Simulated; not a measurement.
## Electronic structure of C$_{10}$H$_{16}$CuN$_{2}$O$_{2}$ (cis-Cu(acnac)2) (charge −1) in real space

```yaml
atoms:
  - { symbol: Cu, position_ang: [-0.4890, 0.4639, 0.0566] }
  - { symbol: O, position_ang: [1.2179, 0.5835, -1.3871] }
  - { symbol: C, position_ang: [2.1770, 1.3832, -1.1895] }
  - { symbol: C, position_ang: [3.3203, 1.3242, -2.2162] }
  - { symbol: C, position_ang: [2.3236, 2.3080, -0.1196] }
  - { symbol: C, position_ang: [1.4403, 2.4752, 0.9872] }
  - { symbol: C, position_ang: [1.8449, 3.5087, 2.0317] }
  - { symbol: N, position_ang: [0.2903, 1.8328, 1.1429] }
  - { symbol: H, position_ang: [4.1202, 2.0749, -2.0484] }
  - { symbol: H, position_ang: [3.7723, 0.3089, -2.2001] }
  - { symbol: H, position_ang: [2.9031, 1.4616, -3.2367] }
  - { symbol: H, position_ang: [3.2380, 2.9220, -0.1110] }
  - { symbol: H, position_ang: [2.9456, 3.5568, 2.1637] }
  - { symbol: H, position_ang: [1.3875, 3.2790, 3.0175] }
  - { symbol: H, position_ang: [1.5080, 4.5282, 1.7372] }
  - { symbol: H, position_ang: [-0.1476, 2.0779, 2.0398] }
  - { symbol: O, position_ang: [-0.4814, -1.3298, 1.3928] }
  - { symbol: C, position_ang: [-1.2612, -2.3018, 1.1797] }
  - { symbol: C, position_ang: [-1.1219, -3.4952, 2.1393] }
  - { symbol: C, position_ang: [-2.2323, -2.4199, 0.1478] }
  - { symbol: C, position_ang: [-2.4551, -1.4964, -0.9155] }
  - { symbol: C, position_ang: [-3.3934, -1.9514, -2.0270] }
  - { symbol: N, position_ang: [-1.8714, -0.3104, -1.0215] }
  - { symbol: H, position_ang: [-1.8644, -4.3024, 1.9696] }
  - { symbol: H, position_ang: [-0.1003, -3.9224, 2.0429] }
  - { symbol: H, position_ang: [-1.2102, -3.1357, 3.1868] }
  - { symbol: H, position_ang: [-2.8169, -3.3530, 0.1146] }
  - { symbol: H, position_ang: [-4.2077, -2.5985, -1.6394] }
  - { symbol: H, position_ang: [-2.8456, -2.5418, -2.7955] }
  - { symbol: H, position_ang: [-3.8566, -1.0820, -2.5411] }
  - { symbol: H, position_ang: [-2.1341, 0.1517, -1.9013] }
```

Geometry: PBE-D4/def2-SVP.

Level of theory: RKS PBE0-D4/def2-TZVP.

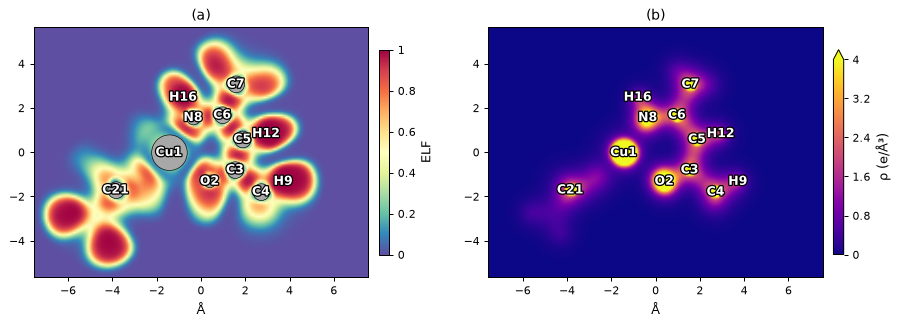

Figure 1. (a) ELF; (b) total electron density on the plane of atoms Cu1, N8 and C6. Grey discs cover the atomic cores in the ELF map.

### Interpret the plot.

- Atoms in the plane: Cu, O, C, N and H.
- C–O (1.26 Å): the density is about 2.9 e/Å³ at the midpoint; the ELF peaks at about 0.85 between the atoms, as expected for a polar covalent bond.
- C–N (1.33 Å): the density is about 2.5 e/Å³ at the midpoint; the ELF peaks at about 0.90 between the atoms, as expected for localised, covalent bonding.
- C–C (1.42 Å): the density is about 2 e/Å³ at the midpoint; the ELF peaks at about 0.95 between the atoms; localised, covalent bonding.
- Cu–N (1.91 Å): the density is about 0.71 e/Å³ at the midpoint; the ELF peaks at about 0.90 in the valence shell of N, 0.6 Å from its nucleus, and is about 0.20 at the midpoint.
- Cu–O (2.24 Å): ρ is about 0.3 e/Å³ halfway; the ELF peaks at about 0.90 in the valence shell of O, 0.6 Å from its nucleus, and is about 0.10 at the midpoint.

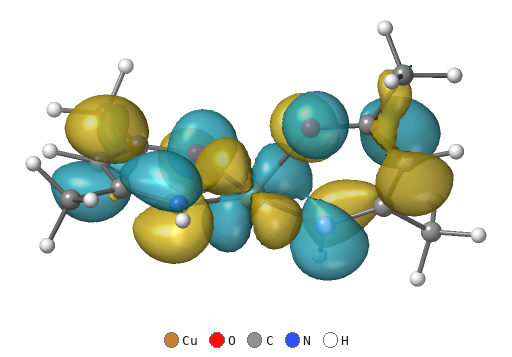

Figure 2. The HOMO−1 at ±0.06 Å⁻³ᐟ² (yellow and cyan are the two phases), seen from one side.

### Describe this orbital and give its energy.

It lies mainly on Cu1 (about 55 %), O2 (about 5 %) and O17 (about 5 %). Its energy is −1.04 eV.

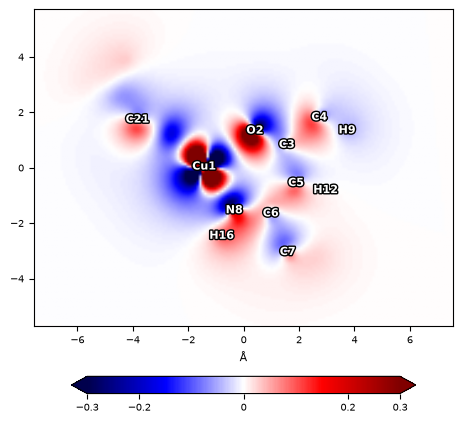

Figure 3. The HOMO on the plane of atoms C5, C6 and N8 (values in Å⁻³ᐟ²; the overall sign is arbitrary).

### Where does this orbital lie, and at what energy?

It lies mainly on Cu1 (about 70 %). Its energy is −0.35 eV.

The PBE0-D4/def2-TZVP single point behind this (31 atoms in its input) took 5.5 s of wall time on one NVIDIA H100 GPU, with 2 threads of AMD EPYC 7R13. The command was `dft run in.yaml --threads 2 --pin off --events-out ev --progress --plain --max-ram 32768MiB --backend cuda --devices 0, --max-vram 18GiB`. The host and GPU were shared, so the time is rough. The program was a development build.
